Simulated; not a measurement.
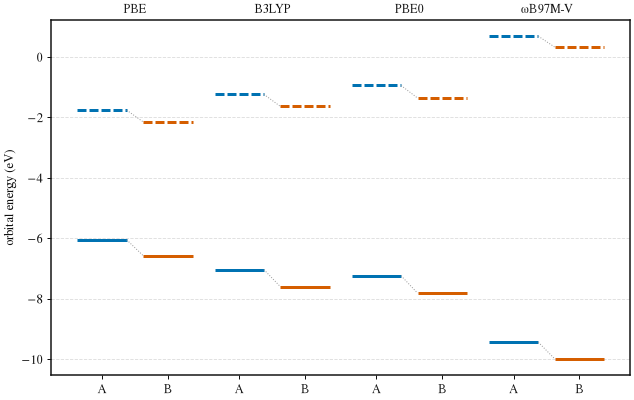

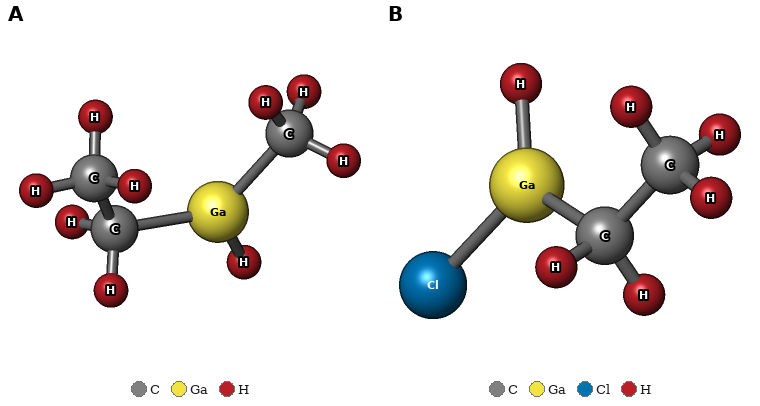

One change: A, C₃H₉Ga (SMILES C[CH2][GaH][CH3]), becomes B, C₂H₆ClGa (SMILES C[CH2][GaH][Cl]). CH₃ on Ga is replaced by Cl. HOMO (solid) and LUMO (dashed) computed in def2-TZVPP at PBE0-D4/def2-TZVP geometries, both minima by their frequencies, gas phase. Empty levels above zero depend strongly on the basis.

### What does the change do to HOMO and LUMO?

PBE: the HOMO falls by 0.52 eV, the LUMO falls by 0.39 eV, and the separation goes from 4.29 to 4.43 eV. B3LYP: the HOMO falls by 0.57 eV, the LUMO falls by 0.40 eV, and the separation goes from 5.80 to 5.97 eV. PBE0: the HOMO falls by 0.58 eV, the LUMO falls by 0.41 eV, and the separation goes from 6.30 to 6.46 eV. ωB97M-V: the HOMO falls by 0.55 eV, the LUMO falls by 0.36 eV, and the separation goes from 10.13 to 10.32 eV.

### Do the functionals agree on the effect?

They agree on the direction for both levels; the HOMO shift lies between −0.58 and −0.52 eV and the LUMO shift between −0.41 and −0.36 eV, while the separations themselves differ by up to 5.9 eV between functionals.

Known limits of this run: one conformer of each flexible molecule.
